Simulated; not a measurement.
# 3-layer graphene (AB) in a perpendicular field

What dipole does a perpendicular field induce in the 3-layer graphene (AB)? A positive field points along +c.

Method: plane-wave DFT, r2SCAN-D4, built-in PAW, in the first sound run; inputs show where later runs differ.

### Step 1. The structure

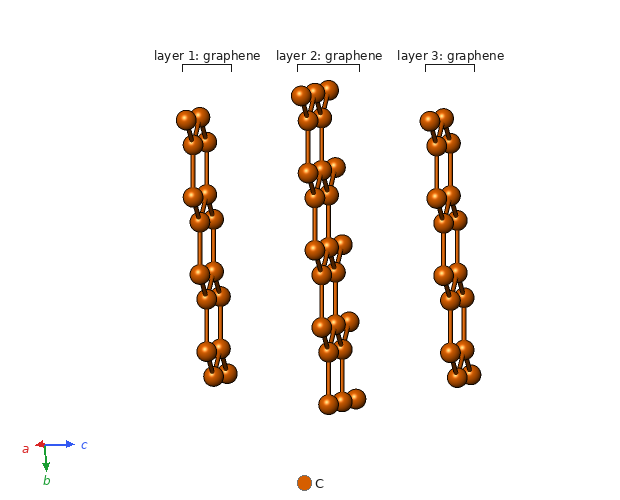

The starting structure, seen from the side, with the c axis across the page (carbon orange). 2×4×1 cells are drawn. Bonds to atoms that aren't drawn are left out. Some periodic images of atoms are drawn too.

The cell holds 6 atoms: 6 C. Cell: a = 2.467 Å, b = 2.467 Å, c = 24.700 Å, α = 90.0°, β = 90.0°, γ = 120.0°. Regions: layer 1: graphene, 2 atoms (2 C); layer 2: graphene, 2 atoms (2 C); layer 3: graphene, 2 atoms (2 C). Vacuum lies along c.

### Step 2. Relaxing the slab

The starting cell is a guess, so the in-plane lattice and the atoms are relaxed first, with the slab cut off from its images along the normal. The program lengthens the vector along the normal by itself, so c and the volume that it reports differ from the typed ones.

input.yaml

```yaml
crystal:
  lattice:
    - [2.467, 0.0, 0.0]
    - [-1.2335, 2.1364846711, 0.0]
    - [0.0, 0.0, 24.7]
  atoms:
    - { symbol: C, position: [0.6666666667, 0.3333333333, 0.3643724696] }
    - { symbol: C, position: [0.3333333333, 0.6666666667, 0.3643724696] }
    - { symbol: C, position: [0.0, 0.0, 0.5] }
    - { symbol: C, position: [0.6666666667, 0.3333333333, 0.5] }
    - { symbol: C, position: [0.6666666667, 0.3333333333, 0.6356275304] }
    - { symbol: C, position: [0.3333333333, 0.6666666667, 0.6356275304] }
  periodic: [true, true, false]
kpoints:
  mp_grid: { grid: [18, 18, 1] }
hamiltonian:
  xc: r2scan
  dispersion: d4
scf:
  occupations: { method: fermi_dirac, width: 0.05 }
  convergence: { dr2_threshold: 1.0e-09 }
relax:
  f_tol: 0.004
  max_steps: 90
  cell: {}
output:
  write_potential: true
  write_density: true
  volumetric_format: npy
```

Started as:

```
$ dft run input.yaml --threads 4 --pin off --max-ram 6144MiB --backend cpu --events-out ev --progress --plain --runs-dir out
```

Numbers of over 12 decimals in the logs are rounded to 6 here.

Output:

```text
Warning: crystal.periodic: the lattice vector that does not repeat stood 0.000° off the slab's normal, 24.700 Å along it as the deck builds it. The run solves the slab on a vector along the normal, 37.200 Å long, with every atom where it was (on the deck's vector they left 18.00 Å outside them, and the widest stretch free of ions among them is 3.35 Å). A fractional position that the run reports is one of the run's ce [...]
Warning: relax.cell: scf.convergence.dr2_threshold = 1e-9 eV is looser than the 2.1513858506e-10 eV advised for a relaxation that steers and ends on the stress (1e-10 eV for each atom of the cell: 6, times the square of relax.cell.stress_2d_tol = 0.05 N/m over 16.7 Å (the atoms' height at the walk's start and 5 Å past either face), 2.994e-2 GPa, over a crystal's default 0.05). What an SCF threshold leaves in a stress goes as its square root, and in the free energy as the threshold itself, and one threshold admits the most on a small cell: [figures from the program's tests cut] Set scf.convergence.dr2_threshold to 2.1513858506e-10 eV or tighter. [rest of the remark cut]
crystal.periodic: the lattice vector that does not repeat stood 0.000° off the slab's normal, 24.700 Å along it as the deck builds it. The run solves the slab on a vector along the normal, 37.200 Å long, with every atom where it was (on the deck's vector they left 18.00 Å outside them, and the widest stretch free of ions among them is 3.35 Å). A fractional position that the run reports is one of the run's cell, which [...]
Engine: dft, x86_64-unknown-linux-gnu
Pseudopotentials: kind: paw
Pseudopotential: C, paw, valence charge 4, recommended cutoff 500 eV (meta_gga), C.paw
Functional definition: r2SCAN
  parameter k0 = 0.174
  parameter k1 = 0.065
  parameter a1 = 4.9479
  exchange = r2scan_x(k0 = k0, k1 = k1, a1 = a1)
  correlation = r2scan_c
Crystal: 6 atoms, lattice volume = 196.070 Å³
Basis set: ecut = 500 eV, 5049 PW (Γ), exchange–correlation on 72×72×1152 points (64 copies of the dense FFT grid, shifted against one another)
Bands: 18, of which v1, the nominal top of the filled ones, is band 12 counted from 1 (11 counted from 0)
Symmetry: 12 space group operations
Space group: P-6m2 (ITA 187), of the structure as read, at distance tolerance 5.8e-5 Å
k-points: 37 of 324 (time reversal used)
Non-local potential: C, projectors of the file, l = 0: 2, l = 1: 2, l = 2: 1
PAW form: soft (Blöchl's): semilocal exchange-correlation on the pseudo side does not see the compensation charge
PAW frozen core: C, regenerated for the run's functional (the file was generated under x = pbe(κ = 0.804, μ = 0.219515), c = pbe(β = 0.066725))
PAW one-centre angular grid: C, 302 points (default); XC on 239 of its mesh's 2573 points in the sphere
Initial density: superposition of atomic densities (neutral atoms: chi_scale 0, normalization atom), corrected by the library's trained network
Initial wavefunctions: pseudopotential atomic-orbital guess
Functional: x = r2scan, c = r2scan; τ floored in thin density (d = 2e-4 eV/Å³)
SCF iter   1: F=—  HF=-1510.212138 eV  |F-HF|=—  |Δ(HF+E_count)|=         —  Δρ=4.07e-3  dr2=1.17e-2  dr2_τ=1.19e0  ethr=1.77e-3  ⟨swp⟩=13.2  Hψ=5954  notcnv=0
preconditioner: auto → LDOS  [metal: Δε(μ)=0.041 eV  Ē_g=15.875 eV  σ=0.050 eV  W_gap=0.20  n_scr=22 (ndim 8)  ℏωp=13.0 eV  f_vac=0.716  D(μ)=0.23/eV (n_scr^D=4)  β→1.0]
SCF iter   2: F=—  HF=-1510.328690 eV  |F-HF|=—  |Δ(HF+E_count)|=   1.17e-1  Δρ=9.20e-4  dr2=3.29e-3  dr2_τ=8.27e-5  ethr=4.87e-5  ⟨swp⟩=4.2  Hψ=2141  notcnv=0  defer=51
SCF iter   3: F=—  HF=-1510.328551 eV  |F-HF|=—  |Δ(HF+E_count)|=   1.39e-4  Δρ=6.12e-4  dr2=2.05e-3  dr2_τ=5.72e-5  ethr=1.37e-5  ⟨swp⟩=3.2  Hψ=1511  notcnv=0  defer=51
SCF iter   4: F=—  HF=-1510.328010 eV  |F-HF|=—  |Δ(HF+E_count)|=   5.41e-4  Δρ=5.79e-5  dr2=1.43e-5  dr2_τ=3.64e-7  ethr=8.53e-6  ⟨swp⟩=2.9  Hψ=1110  notcnv=0  defer=51
SCF iter   5: F=—  HF=-1510.328006 eV  |F-HF|=—  |Δ(HF+E_count)|=   3.95e-6  Δρ=2.49e-5  dr2=9.78e-7  dr2_τ=1.62e-7  ethr=5.98e-8  ⟨swp⟩=3.3  Hψ=1438  notcnv=0  defer=51
SCF iter   6: F=—  HF=-1510.328079 eV  |F-HF|=—  |Δ(HF+E_count)|=   7.26e-5  Δρ=6.47e-6  dr2=8.05e-8  dr2_τ=5.40e-9  ethr=4.08e-9  ⟨swp⟩=2.4  Hψ=1168  notcnv=0  defer=51
SCF iter   7: F=—  HF=-1510.328079 eV  |F-HF|=—  |Δ(HF+E_count)|=   1.21e-8  Δρ=2.82e-6  dr2=7.66e-9  dr2_τ=7.66e-10  ethr=3.35e-10  ⟨swp⟩=3.1  Hψ=1250  notcnv=0  defer=51
SCF iter   8: F=-1510.328079 eV  HF=-1510.328079 eV  |F-HF|=2.23e-10  |Δ(HF+E_count)|=   8.76e-9  Δρ=7.51e-7  dr2=9.45e-10  dr2_τ=1.10e-10  ethr=4.17e-12  ⟨swp⟩=10.6  Hψ=4634  notcnv=0
SCF 1 converged in 8 iterations: F = -1510.328079 eV  dr2 = 9.45e-10
  greatest PAW one-centre occupation: 0.684 electrons in one spin orbital (limit 2), on the C atom at site 3 (counted from 0), in its partial waves of l = 0
relax step   1: F+E_penalty+E_count = -1510.32807875 eV  Δ(F+E_penalty+E_count) = +0.000e0 eV  max|allowed force component| = 1.121e-2 eV/Å  Δτ_max = 0.0000 Å  P = -6.949 N/m  Ω = 196.070 Å³  fix = [c, alpha, beta]  reactions: c +0.000 N/m  (8 SCF iters, accepted)
Crystal: 6 atoms, lattice volume = 194.626 Å³
Basis set: ecut = 500 eV, 5037 PW (Γ), exchange–correlation on 72×72×1152 points (64 copies of the dense FFT grid, shifted against one another)
Initial density: handed on by an earlier stage of this run
Initial wavefunctions: those handed on with the density
iter 1 solved again at ethr=7.57e-4 eV; its pass at ethr=3.10e-3 eV (dr2=1.82e-1 eV) is discarded
SCF iter   1: F=—  HF=-1510.298356 eV  |F-HF|=—  |Δ(HF+E_count)|=         —  Δρ=1.07e-2  dr2=1.79e-1  dr2_τ=2.08e-1  ethr=7.57e-4  ⟨swp⟩=2.0  Hψ=5932  notcnv=0
preconditioner: auto → LDOS  [metal: Δε(μ)=0.045 eV  Ē_g=16.048 eV  σ=0.050 eV  W_gap=0.22  n_scr=22 (ndim 8)  ℏωp=13.0 eV  f_vac=0.710  D(μ)=0.23/eV (n_scr^D=4)  β→1.0]
SCF iter   2: F=—  HF=-1510.395544 eV  |F-HF|=—  |Δ(HF+E_count)|=   9.72e-2  Δρ=5.25e-3  dr2=1.97e-1  dr2_τ=2.70e-3  ethr=7.47e-4  ⟨swp⟩=4.5  Hψ=1754  notcnv=0  defer=1
SCF iter   3: F=—  HF=-1510.340783 eV  |F-HF|=—  |Δ(HF+E_count)|=   5.48e-2  Δρ=1.13e-3  dr2=7.77e-3  dr2_τ=8.62e-5  ethr=7.47e-4  ⟨swp⟩=4.1  Hψ=1738  notcnv=0  defer=46
SCF iter   4: F=—  HF=-1510.339293 eV  |F-HF|=—  |Δ(HF+E_count)|=   1.49e-3  Δρ=3.72e-4  dr2=1.21e-4  dr2_τ=2.16e-5  ethr=3.24e-5  ⟨swp⟩=3.3  Hψ=1397  notcnv=0  defer=46
SCF iter   5: F=—  HF=-1510.339369 eV  |F-HF|=—  |Δ(HF+E_count)|=   7.62e-5  Δρ=9.79e-5  dr2=7.25e-6  dr2_τ=8.07e-7  ethr=5.03e-7  ⟨swp⟩=3.1  Hψ=1367  notcnv=0  defer=46
[...]
SCF iter   6: F=—  HF=-1510.341108 eV  |F-HF|=—  |Δ(HF+E_count)|=   4.13e-6  Δρ=2.36e-5  dr2=4.51e-7  dr2_τ=1.28e-7  ethr=5.46e-8  ⟨swp⟩=2.2  Hψ=1078  notcnv=0  defer=52
SCF iter   7: F=—  HF=-1510.341179 eV  |F-HF|=—  |Δ(HF+E_count)|=   7.18e-5  Δρ=3.46e-6  dr2=8.35e-9  dr2_τ=1.58e-9  ethr=1.88e-9  ⟨swp⟩=2.9  Hψ=1327  notcnv=0  defer=52
SCF iter   8: F=-1510.341179 eV  HF=-1510.341179 eV  |F-HF|=1.22e-9  |Δ(HF+E_count)|=   1.93e-8  Δρ=8.02e-7  dr2=6.30e-10  dr2_τ=7.68e-11  ethr=4.17e-12  ⟨swp⟩=11.1  Hψ=4752  notcnv=0
SCF 3 converged in 8 iterations: F = -1510.341179 eV  dr2 = 6.30e-10
  greatest PAW one-centre occupation: 0.688 electrons in one spin orbital (limit 2), on the C atom at site 3 (counted from 0), in its partial waves of l = 0
relax step   3: F+E_penalty+E_count = -1510.34117948 eV  Δ(F+E_penalty+E_count) = -1.731e-3 eV  max|allowed force component| = 2.918e-3 eV/Å  Δτ_max = 0.0516 Å  P = +0.379 N/m  Ω = 193.830 Å³  energy of the carried Pulay correction = +2.579e-4 eV  fix = [c, alpha, beta]  reactions: c +0.000 N/m  (8 SCF iters, accepted)
[...]
relax step   4: F+E_penalty+E_count = -1510.34126599 eV  Δ(F+E_penalty+E_count) = -8.651e-5 eV  max|allowed force component| = 2.234e-4 eV/Å  Δτ_max = 0.0145 Å  P = +0.002 N/m  Ω = 193.947 Å³  energy of the carried Pulay correction = +2.443e-4 eV  fix = [c, alpha, beta]  reactions: c +0.000 N/m  (8 SCF iters, accepted)
Initial wavefunctions: pseudopotential atomic-orbital guess (no wavefunctions were taken with the density)
iter 1 solved again at ethr=4.64e-7 eV; its pass at ethr=3.10e-3 eV (dr2=1.11e-4 eV) is discarded
SCF iter   1: F=—  HF=-1510.340947 eV  |F-HF|=—  |Δ(HF+E_count)|=         —  Δρ=1.46e-5  dr2=3.63e-8  dr2_τ=9.56e-8  ethr=4.64e-7  ⟨swp⟩=5.0  Hψ=8827  notcnv=0
eigensolver tolerance schedule: the retry pair's looser diagonalisation over-reported the residual by 3061.32 of it (diagonalisation noise at 0.84 of the residual, at the tolerance the schedule requests for it); recorded, not acted on — ethr = c·dr2/N_el stays at c = 1.0e-1
preconditioner: auto → LDOS  [metal: Δε(μ)=0.012 eV  Ē_g=15.987 eV  σ=0.050 eV  W_gap=0.06  n_scr=22 (ndim 8)  ℏωp=13.1 eV  f_vac=0.715  D(μ)=0.24/eV (n_scr^D=4)  β→1.0]
SCF iter   2: F=—  HF=-1510.341020 eV  |F-HF|=—  |Δ(HF+E_count)|=   7.30e-5  Δρ=1.21e-6  dr2=1.80e-9  dr2_τ=4.56e-10  ethr=1.51e-10  ⟨swp⟩=4.3  Hψ=1822  notcnv=0
iter 3 met the thresholds in force, and the SCF goes on: an eigenvalue changes by 6.78 meV, over its tolerance of 1.21 meV (output.eigenvalues, Limitations)
SCF iter   3: F=-1510.341020 eV  HF=-1510.341020 eV  |F-HF|=2.03e-10  |Δ(HF+E_count)|=  2.64e-10  Δρ=5.71e-7  dr2=9.76e-10  dr2_τ=6.41e-11  ethr=4.17e-12  ⟨swp⟩=17.6  Hψ=6001  notcnv=0
iter 4 met the thresholds in force, and the SCF goes on: an eigenvalue changes by 6.07 meV, over its tolerance of 1.01 meV (output.eigenvalues, Limitations)
SCF iter   4: F=-1510.341020 eV  HF=-1510.341020 eV  |F-HF|=3.97e-10  |Δ(HF+E_count)|=  5.91e-11  Δρ=1.07e-7  dr2=1.68e-11  dr2_τ=7.16e-12  ethr=4.07e-12  ⟨swp⟩=7.8  Hψ=4354  notcnv=0
Mixer restart at iter 4: flushing history
SCF iter   5: F=-1510.341020 eV  HF=-1510.341020 eV  |F-HF|=6.82e-12  |Δ(HF+E_count)|=  3.60e-10  Δρ=7.21e-8  dr2=9.55e-12  dr2_τ=9.37e-13  ethr=1.00e-12  ⟨swp⟩=9.4  Hψ=4442  notcnv=0
SCF 5 converged in 5 iterations: F = -1510.341020 eV  dr2 = 9.55e-12
relax step   5: F+E_penalty+E_count = -1510.34101975 eV  Δ(F+E_penalty+E_count) = +2.462e-4 eV  max|allowed force component| = 2.229e-4 eV/Å  Δτ_max = 0.0000 Å  P = +0.009 N/m  Ω = 193.947 Å³  fix = [c, alpha, beta]  reactions: c +0.000 N/m  stress off target by 8.97e-3 N/m on what of the cell is left free  SCF on the basis re-selected at this cell (its energy is not comparable with the rows above)  (5 SCF iters)
basis re-selected at this cell: Δ(F+E_penalty+E_count) = +2.462e-4 eV, ΔP = +0.007 N/m vs the last step (what re-selecting the basis moved, of the pressure what is left beyond the Pulay correction that the steps carried, after the strain that the cell walked since its last selection, with what the two solves' SCF thresholds leave and, on support functions, any second-order correction that the steps lacked; it is no m [...]
WARN: The output density's exchange-correlation potential varies sharply where the density is thin. Do not read a vacuum level from v_tot or v_xc, or from such a field of the output density. On a cell that repeats whose density bears no net charge and no dipole along the vacuum's axis use v_es (v_loc + v_h of the components); under efield.dipole_correction with no amplitude use v_es + v_field, which holds any externa [...]
SCF converged after 5 iterations
an eigenvalue changed by more than its tolerance at an iteration that met the thresholds in force, so the SCF went on 2 times, its first undamped step at iteration 4: the last check found none over its tolerance
Free energy (F): -1510.341020 eV
Harris-Foulkes:  -1510.341020 eV  (|F-HF|=6.82e-12)
Internal energy: -1510.339318 eV  (E = F + TS)
E sigma→0 (E₀):  -1510.340169 eV
Entropy (-TS):   -0.001702 eV (-0.284 meV/atom)
Fermi energy:    -4.286943 eV
--- Per-component energies (eV) ---
  E_band       = -337.547874
  E_kinetic    = 545.867668
  E_local      = -61679.252072  (includes V_loc(G=0)·N_el)
  E_nonlocal   = 161.836314
  E_hartree    = 30522.624284
  E_xc         = -283.439897
  E_vxc        = -392.694916  (∫ρ·V_xc dr)
  E_paw        = -605.330389  (= ΣΔE_a)
  E_vpaw       = -40.592677  (= ΣTr[D̂ρ^β])
  E_aug_tail   = 0.000032  (compensation charges beyond the density's cutoff)
  E_vtau       = 22.039063  (kinetic-family band-sum trace: ∫τ·v_τ [+ j·A + Jᵃ·Aᵃ] dr)
  E_ewald      = 29827.875397
  E_disp       = -0.372012  (pairwise vdW)
  E_core_change = -0.148642  (= ΣΔE_core)
  E_smearing   = -0.001702  (= −TS)
  E_closure    = 0.000000  (closes the sum)
  Σ components = -1510.341020   (vs F -1510.341020, Δ=0.00e0)
--- Forces (eV/Å), atoms counted from 1 ---
  atom   1  C      0.00000000     0.00000000     0.00022294
  atom   2  C      0.00000000    -0.00000000     0.00018794
  atom   3  C      0.00000000     0.00000000     0.00000000
  atom   4  C      0.00000000    -0.00000000     0.00000000
  atom   5  C      0.00000000     0.00000000    -0.00022294
  atom   6  C      0.00000000    -0.00000000    -0.00018794
  max |Σ_I F_I| component: 1.48e-16 eV/Å
--- 2D stress c σ (N/m, compression-positive) ---
        0.008974       0.000000       0.000000
        0.000000       0.008974       0.000000
        0.000000       0.000000       0.000000
  P = ½ c Tr σ = 0.0090 N/m
--- Band table (eV; the first three rows and the last of 37) ---
  k-point 0: bands = [... 8 lower, -7.5225, -7.5225, -7.5089, -7.5089, -0.4754, -0.2805, 0.5197, 0.6655, ... 2 higher]
  k-point 1: bands = [... 8 lower, -7.8287, -7.6946, -7.6904, -7.6753, -0.3755, -0.1795, 0.6206, 0.7674, ... 2 higher]
  k-point 2: bands = [... 8 lower, -8.7058, -8.1428, -8.1360, -8.1183, -0.0757, 0.1236, 0.9235, 1.0732, ... 2 higher]
  k-point 36: bands = [... 8 lower, -15.4709, -4.7406, -4.2998, -4.2921, -4.2799, -4.2761, -3.7846, 6.5258, ... 2 higher]
  the weakly bound empty levels are not read free of the cell's end (no_gap_told)
--- Relaxed structure (4 steps of the walk, 4 accepted, 1 SCFs on fresh bases) ---
  F+E_penalty+E_count = -1510.34101975 eV   max|allowed force component| = 2.229e-4 eV/Å   (the final SCF, on the basis selected at the relaxed cell)
  cell:  # Å, volume = 193.9469 Å³
    - [2.453605, 0.0, 0.0]
    - [-1.226803, 2.124884, 0.0]
    - [0.0, 0.0, 37.200000]
  atoms:
    - { symbol: C, position: [0.666667, 0.333333, 0.241041] }
    - { symbol: C, position: [0.333333, 0.666667, 0.241035] }
    - { symbol: C, position: [3.08395284621689e-17, -1.8503717076816715e-17, 0.331989] }
    - { symbol: C, position: [0.666667, 0.333333, 0.331989] }
    - { symbol: C, position: [0.666667, 0.333333, 0.422938] }
    - { symbol: C, position: [0.333333, 0.666667, 0.422943] }
```

Elapsed: 19 s, on 4 threads of Intel Xeon 6975P-C (Granite Rapids), shared host; peak memory 0.85 GiB; 70 s of CPU time.

Relaxation path:

```csv
step,energy less that of the first step (eV),largest force component (eV/Å),volume (Å³)
1,0.0000,0.0112,196.07
2,-0.0114,0.0087,194.63
3,-0.0131,0.0029,193.83
4,-0.0132,0.0002,193.95
5*,-0.0129,0.0002,193.95
```

Relaxation steps marked * repeat the geometry before them on a plane-wave basis chosen anew for their cell, so energy and pressure can jump there.

The run keeps the 12 symmetry operations that it works with, so distortions that break them were not tested.

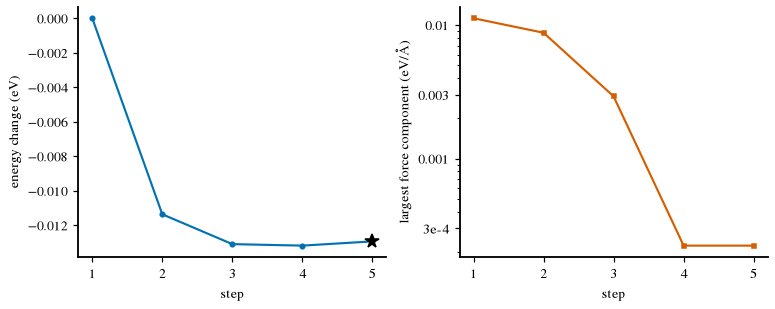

Energy and largest force along the relaxation. Stars mark steps on a basis chosen anew.

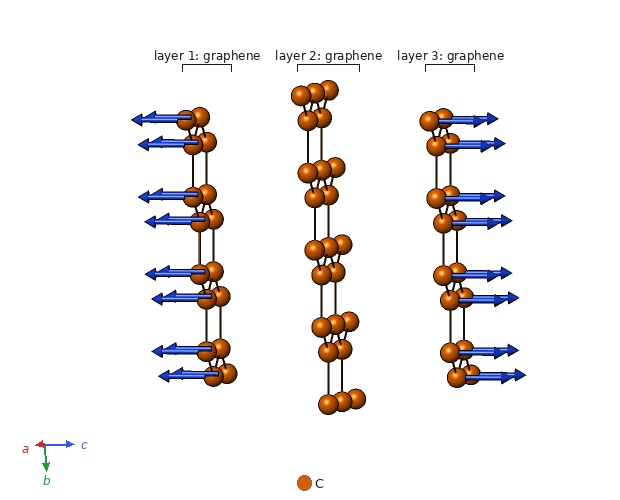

Displacements in the relaxation, exaggerated, measured against the changing cell; the longest in the cell stands for 0.03 Å. Bonds to atoms that aren't drawn are left out. 2×4×1 cells are drawn. Some periodic images of atoms are drawn too.

```csv
cell as run,before,after,change
a (Å),2.467,2.454,-0.5 %
b (Å),2.467,2.454,-0.5 %
```

The atoms that moved most (Å, along periodic axes as changes of fractional coordinates times the final cell, across vacuum about the mean position):

```csv
atom,dx,dy,dz,length
C6,0.000,0.000,0.033,0.033
C2,0.000,0.000,-0.033,0.033
C5,0.000,0.000,0.033,0.033
C1,0.000,0.000,-0.033,0.033
```

This step gave:

| Item | Value |
| --- | --- |
| energy at zero smearing | -1510.3402 eV |

The lattice constant a goes from 2.467 to 2.454 Å.

(Continued in part 2 of 4.)

[Logs are printed without paths, hosts, clocks, repeated set-up lines and the standing remarks that a program may print on its own settings, such as how far it seeks lower states.]

[Hosts, paths, dates, database ids (printed as entryN), source tags and the programs' standing remarks are cut or masked in the printed files.]

[Maps of the electrostatic potential energy from the program leave out the sawtooth potential of an applied field or a dipole correction, so their vacuum need not be flat; planar profiles and work functions include it.]
